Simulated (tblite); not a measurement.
# Frequency calculation, with input and output: C2H4CuF2O (charge +1)

The run: frequency calculation of C2H4CuF2O, charge +1. Method and program: GFN2-xTB harmonic vibrations, gas phase (tblite 0.8.0).

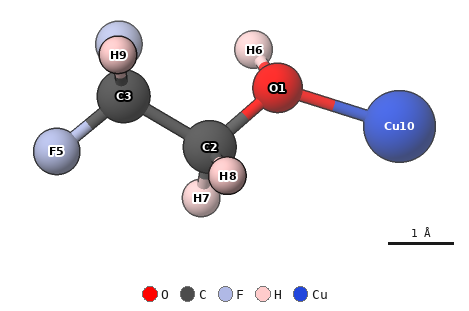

The structure (ball-and-stick view, seen at a tilt; atoms are numbered from 1 in the order of the input). Sticks mark near contacts.

The input:
```
{"job": {"kind": "ir", "xc": "GFN2-xTB", "basis": "xTB"}, "charge": 1, "multiplicity": 1}
O      1.332356    -0.930089     0.230438
C      0.023343    -0.682116    -0.305871
C     -0.570269     0.561842     0.384540
F      0.414442     1.499488     0.407375
F     -1.579694     1.043817    -0.343178
H      1.774209    -0.064882     0.316396
H      0.071484    -0.481185    -1.382666
H     -0.591607    -1.561906    -0.112335
H     -0.908645     0.401581     1.418470
Cu     2.450364    -2.451824    -0.379554
```

The first line tells a small driver script what to run in tblite; the rest is the geometry in Å.

Machine: 1 CPU thread, shared host.

Launched with:
```bash
OMP_NUM_THREADS=1 python <driver script> task.json out
```

The program's output:
```
mode    cm-1     km/mol
  1      49.5      5.43
  2      87.6      3.15
  3     103.3      3.13
  4     165.5      8.85
  5     316.9      9.89
  6     424.3     13.89
  7     512.7     66.42
  8     523.4     55.18
  9     546.7    130.08
 10     873.5     31.58
 11    1028.0     69.45
 12    1032.9     13.97
 13    1060.9    153.14
 14    1106.6    156.78
 15    1131.8     50.92
 16    1218.3     12.85
 17    1249.7      7.81
 18    1259.7    139.95
 19    1318.2      4.13
 20    1422.2     13.41
 21    2911.2      5.41
 22    2950.7      1.38
 23    3015.2      0.40
 24    3339.2    142.67
ZPE 165.372  H(298)-E 187.102  G(298)-E 79.157 kJ/mol  S 362.05 J/(mol K)
```

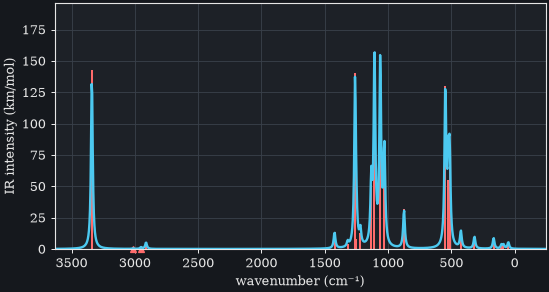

Harmonic infrared spectrum, unscaled: sticks (degenerate modes added up, dark ones marked on the axis) with a Lorentzian envelope of 16 cm⁻¹ full width, scaled to the tallest stick. 24 modes from 50 to 3339 cm⁻¹, none imaginary. The strongest line is at 1107 cm⁻¹ (157 km/mol).

Results in brief:

| quantity | value |
| --- | --- |
| outcome | converged |
| total energy | −633.6857 eV |
| zero-point energy | 39.5250 kcal/mol |
| peak memory | 0.31 GiB |

The GFN2-xTB harmonic vibrations run behind this (10 atoms in its input) took 0.27 s of wall time on one thread of Arm Neoverse V1. The machine was shared, so the time is rough.
